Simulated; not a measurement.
**RuPt$_{2}$: single-point calculation**

The run: single-point calculation of RuPt$_{2}$ (P6₃/mmc, 6 atoms in the cell). Method and program: DFT, PBE, plane waves, PAW, no spin polarisation.

The structure was made by a generator, so it may or may not be a known phase.

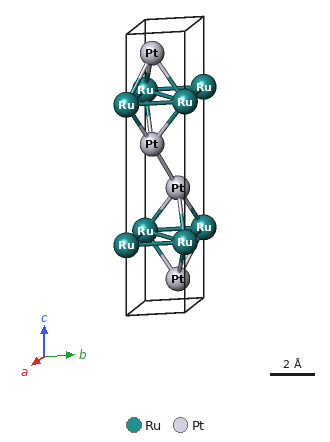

*The structure (ball-and-stick view of the cell of the calculation, seen slightly off an axis).*

Key numbers:

```json
{"quantity": "outcome", "value": "converged"}
{"quantity": "space group (tolerance 0.01 Å)", "value": "P6₃/mmc (194)"}
{"quantity": "electrons treated", "value": "104"}
{"quantity": "free energy", "value": "−61849.1827 eV"}
{"quantity": "Fermi energy", "value": "22.721 eV"}
{"quantity": "gap on the k-point mesh", "value": "none (metallic)"}
{"quantity": "pressure", "value": "−0.03 GPa"}
{"quantity": "largest force (length of the vector)", "value": "0.008 eV/Å"}
{"quantity": "hardware", "value": "1 thread of Intel Xeon (Granite Rapids), 128 GiB of memory available, shared host"}
{"quantity": "wall time", "value": "12 s"}
{"quantity": "peak memory", "value": "0.72 GiB"}
```

Settings chosen away from the usual ones: scf.lower_state_search set to off; scf.occupations.width removed; scf.occupations.method set to tetrahedron (from gaussian). Warnings of the run: forces and stress from tetrahedron occupations may miss the slope of the energy. Spin–orbit coupling is left out, which matters for Pt.

The input:
```yaml
crystal:
  lattice:
    - [2.7764409797, 0.0, 0.0]
    - [-1.3882204898, 2.4044684205, 0.0]
    - [0.0, 0.0, 13.5152078394]
  atoms:
    - { symbol: Ru, position: [0.0, 0.0, 0.25] }
    - { symbol: Ru, position: [0.0, 0.0, 0.75] }
    - { symbol: Pt, position: [0.3333333333, 0.6666666667, 0.0879473015] }
    - { symbol: Pt, position: [0.6666666667, 0.3333333333, 0.5879473015] }
    - { symbol: Pt, position: [0.3333333333, 0.6666666667, 0.4120526985] }
    - { symbol: Pt, position: [0.6666666667, 0.3333333333, 0.9120526985] }
basis:
  ecutwfc: 420
kpoints:
  mp_grid: { grid: [18, 18, 4] }
hamiltonian:
  xc: pbe
scf:
  occupations: { method: tetrahedron }
  lower_state_search: "off"
output:
  forces: true
  eigenvalues: true
  stress: true
```

Run as:
```bash
dft run input.yaml --threads 1 --pin off --max-ram 2560MiB --backend cpu --events-out ev --progress --plain --runs-dir out
```

Log:
```
Warning: output.forces, output.stress, relax.cell or npt_langevin: where a Kohn–Sham band that disperses or a degenerate level is filled in part under the method tetrahedron, the forces or the stress that this run publishes need not agree with its energy (scf.occupations.method in the input reference, under Limitations); prefer a smearing scheme for the forces or the stress
Engine: dft, x86_64-unknown-linux-gnu
Pseudopotentials: kind: paw
Pseudopotential: Ru, paw, valence charge 16, recommended cutoff 420 eV (normal), Ru.paw
Pseudopotential: Pt, paw, valence charge 18, recommended cutoff 420 eV (normal), Pt.paw
Functional definition: PBE
  parameter kappa = 0.804
  parameter beta = 0.06672455060314922
  exchange = pbe_x(kappa = kappa, mu = beta*pi^2/3)
  correlation = pbe_c(beta = beta)
Crystal: 6 atoms, lattice volume = 90.226 Å³
Basis set: ecut = 420 eV, 1761 PW (Γ), exchange–correlation on 40×40×192 points (8 copies of the dense FFT grid, shifted against one another)
Bands: 63, of which v1, the nominal top of the filled ones, is band 52 counted from 1 (51 counted from 0)
Symmetry: 24 space group operations
Space group: P63/mmc (ITA 194), of the structure as read, at distance tolerance 4.5e-5 Å
k-points: 111 of 1296
Non-local potential: Ru, projectors of the file, l = 0: 3, l = 1: 2, l = 2: 2, l = 3: 1
Non-local potential: Pt, projectors of the file, l = 0: 3, l = 1: 2, l = 2: 2, l = 3: 1
PAW form: soft (Blöchl's): semilocal exchange-correlation on the pseudo side does not see the compensation charge
PAW one-centre angular grid: Ru, 590 points (default); XC on 64 Gauss nodes
PAW one-centre angular grid: Pt, 590 points (default); XC on 64 Gauss nodes
Initial density: superposition of atomic densities (neutral atoms: chi_scale 0, normalization atom), corrected by the library's trained network
Initial wavefunctions: pseudopotential atomic-orbital guess
Functional: x = pbe(κ = 0.804, μ = 0.2195149727645171), c = pbe(β = 0.06672455060314922)
SCF iter   1: F=—  HF=-61849.176799 eV  |F-HF|=—  |Δ(HF+E_count)|=         —  Δρ=7.68e-3  dr2=4.10e-2  ethr=1.77e-3  ⟨swp⟩=6.0  Hψ=22474  notcnv=0  defer=92
preconditioner: auto → Kerker (q_TF=auto, 2.794 Å⁻¹)  [metal: no gap  n_scr=42 (ndim 8)  ℏωp=29.3 eV  f_vac=0.000]
SCF iter   2: F=—  HF=-61849.182268 eV  |F-HF|=—  |Δ(HF+E_count)|=   5.47e-3  Δρ=4.37e-3  dr2=1.71e-2  ethr=3.94e-5  ⟨swp⟩=2.1  Hψ=14189  notcnv=0  defer=427
SCF iter   3: F=—  HF=-61849.181884 eV  |F-HF|=—  |Δ(HF+E_count)|=   3.84e-4  Δρ=2.68e-3  dr2=6.09e-3  ethr=1.64e-5  ⟨swp⟩=2.0  Hψ=7332  notcnv=0  defer=427
SCF iter   4: F=—  HF=-61849.182471 eV  |F-HF|=—  |Δ(HF+E_count)|=   5.87e-4  Δρ=1.08e-3  dr2=9.69e-4  ethr=5.86e-6  ⟨swp⟩=2.0  Hψ=8197  notcnv=0  defer=427
SCF iter   5: F=—  HF=-61849.182654 eV  |F-HF|=—  |Δ(HF+E_count)|=   1.83e-4  Δρ=2.24e-4  dr2=6.36e-5  ethr=9.31e-7  ⟨swp⟩=2.0  Hψ=7663  notcnv=0  defer=427
SCF iter   6: F=—  HF=-61849.182703 eV  |F-HF|=—  |Δ(HF+E_count)|=   4.98e-5  Δρ=2.33e-5  dr2=3.91e-7  ethr=6.11e-8  ⟨swp⟩=2.0  Hψ=8145  notcnv=0  defer=427
SCF iter   7: F=-61849.182702 eV  HF=-61849.182702 eV  |F-HF|=7.87e-8  |Δ(HF+E_count)|=   9.55e-7  Δρ=6.00e-6  dr2=9.11e-8  ethr=9.62e-11  ⟨swp⟩=6.6  Hψ=27512  notcnv=0
SCF 1 converged in 7 iterations: F = -61849.182702 eV  dr2 = 9.11e-8
  greatest PAW one-centre occupation: 1.000 electrons in one spin orbital (limit 2), on the Pt atom at site 5 (counted from 0), in its partial waves of l = 0
```

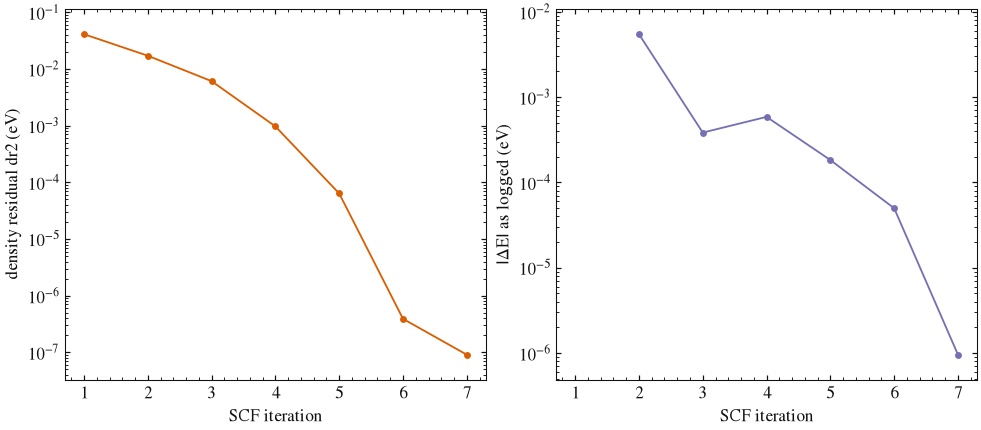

*Convergence of the self-consistent field: density residual dr2 and size of the energy change against the SCF iteration.*

The residual falls at every step.

```
SCF converged after 7 iterations
Stability not checked: this state was not tested for a lower state beside it, because cold or Methfessel-Paxton smearing, or corrected tetrahedra, fill the levels in a way that the test cannot read (fill_not_monotonic; see scf.lower_state_search)
Free energy (F): -61849.182702 eV
Harris-Foulkes:  -61849.182702 eV  (|F-HF|=7.87e-8)
Internal energy: -61849.182258 eV  (E = F + TS)
E sigma→0 (E₀):  -61849.182702 eV
Entropy (-TS):   -0.000445 eV (-0.074 meV/atom)
Fermi energy:    22.721058 eV
--- Per-component energies (eV) ---
  E_band       = -704.350142
  E_kinetic    = 3575.165849
  E_local      = -8603.998362  (includes V_loc(G=0)·N_el)
  E_nonlocal   = 1484.594360
  E_hartree    = 3062.887776
  E_xc         = -1427.511751
  E_vxc        = -1688.864786  (∫ρ·V_xc dr)
  E_paw        = -44737.082524  (= ΣΔE_a)
  E_vpaw       = -1597.024338  (= ΣTr[D̂ρ^β])
  E_aug_tail   = 0.000470  (compensation charges beyond the density's cutoff)
  E_ewald      = -15203.238076
  E_smearing   = -0.000445  (= −TS)
  E_closure    = -0.000000  (closes the sum)
  Σ components = -61849.182702   (vs F -61849.182702, Δ=0.00e0)
--- Forces (eV/Å), atoms counted from 1 ---
  atom   1  Ru     0.00000000    -0.00000000     0.00000000
  atom   2  Ru     0.00000000     0.00000000     0.00000000
  atom   3  Pt     0.00000000     0.00000000    -0.00797062
  atom   4  Pt     0.00000000    -0.00000000    -0.00797062
  atom   5  Pt     0.00000000     0.00000000     0.00797062
  atom   6  Pt     0.00000000    -0.00000000     0.00797062
  max |Σ_I F_I| component: 2.82e-17 eV/Å
--- Stress (GPa, compression-positive) ---
        0.056265      -0.000000       0.000000
        0.000000       0.056265       0.000000
        0.000000       0.000000      -0.206848
  P = ⅓ Tr σ = -0.0314 GPa (-0.314 kbar)
--- Band table (eV; the first three rows and the last of 111) ---
  k-point 0: bands = ["-75.9642", "-75.9641", "-75.9541", "-75.9540", "-50.3577", "-50.3577", "-30.3194", "-30.3145", "-30.1515", "-30.1465", "-29.9898", "-29.9898", "-29.9897", "-29.9897", "-29.9682", "-29.9682", "-29.9681", "-29.9681", "-20.4287", "-20.4283", "-19.9792", "-19.9792", "-19.9791", "-19.9791", "13.0350", "13.6572", "14.4525", "15.1655", "16.2255", "16.4807", "18.3154", "18.9317", "18.9317", "18.9416", "18.9416", "18.9990", "18.9990", "19.0793", "19.1711", "19.1711", "19.5289", "19.7788", "19.8804", "19.8804", "20.1947", "20.1947", "20.2665", "20.7170", "20.7170", "21.0078", "21.0078", "21.6186", "21.6186", "22.0906", "22.0906", "22.6173", "22.8336", "22.8336", "23.2047", "23.2047", "29.3334", "32.8213", "34.5307"]
  k-point 1: bands = ["-75.9642", "-75.9642", "-75.9541", "-75.9540", "-50.3577", "-50.3577", "-30.3187", "-30.3153", "-30.1508", "-30.1472", "-29.9898", "-29.9898", "-29.9897", "-29.9897", "-29.9682", "-29.9682", "-29.9681", "-29.9681", "-20.4287", "-20.4284", "-19.9792", "-19.9792", "-19.9792", "-19.9792", "13.0956", "13.5073", "14.6224", "15.0983", "16.2618", "16.4448", "18.3564", "18.8321", "18.9262", "18.9262", "18.9263", "18.9263", "19.0368", "19.0368", "19.1518", "19.1518", "19.5523", "19.6849", "19.9159", "19.9159", "20.1317", "20.1317", "20.7682", "20.7763", "20.7763", "20.9750", "20.9750", "21.6756", "21.6756", "22.0003", "22.0003", "22.3153", "22.9106", "22.9106", "23.1641", "23.1641", "29.7245", "31.9633", "35.3341"]
  k-point 2: bands = ["-75.9642", "-75.9642", "-75.9540", "-75.9540", "-50.3577", "-50.3577", "-30.3170", "-30.3170", "-30.1490", "-30.1490", "-29.9897", "-29.9897", "-29.9897", "-29.9897", "-29.9682", "-29.9682", "-29.9682", "-29.9682", "-20.4285", "-20.4285", "-19.9792", "-19.9792", "-19.9792", "-19.9792", "13.2674", "13.2674", "14.9012", "14.9012", "16.3533", "16.3533", "18.5151", "18.5151", "18.9193", "18.9193", "18.9193", "18.9193", "19.1002", "19.1002", "19.1002", "19.1002", "19.6097", "19.6097", "20.0122", "20.0122", "20.0122", "20.0122", "20.8869", "20.8869", "20.8869", "20.8869", "21.5929", "21.5929", "21.8239", "21.8239", "21.8239", "21.8239", "23.0529", "23.0529", "23.0529", "23.0529", "30.7128", "30.7128", "36.2749"]
  k-point 110: bands = ["-75.9347", "-75.9347", "-75.9347", "-75.9347", "-50.2720", "-50.2720", "-30.2556", "-30.2556", "-30.2555", "-30.2555", "-30.2515", "-30.2515", "-30.2073", "-30.2073", "-30.1543", "-30.1543", "-30.1532", "-30.1532", "-20.3778", "-20.3778", "-20.3758", "-20.3758", "-20.3415", "-20.3415", "17.1038", "17.1038", "17.2778", "17.2778", "17.3794", "17.3794", "17.8407", "17.8407", "17.8697", "17.8697", "18.2185", "18.2185", "18.7694", "18.7694", "19.1501", "19.1501", "19.3095", "19.3095", "20.3862", "20.3862", "21.1285", "21.1285", "21.7658", "21.7658", "22.3624", "22.3624", "22.6640", "22.6640", "23.1807", "23.1807", "27.2394", "27.2394", "27.6785", "27.6785", "28.6749", "28.6749", "30.1139", "30.1139", "30.6730"]
```

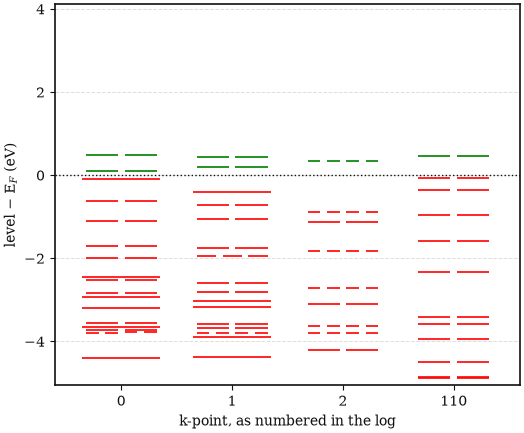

*Kohn–Sham levels near the Fermi level (dotted) at the few k-points that the log prints; levels within 0.02 eV of each other stand side by side.*

The system is metallic on the full mesh.
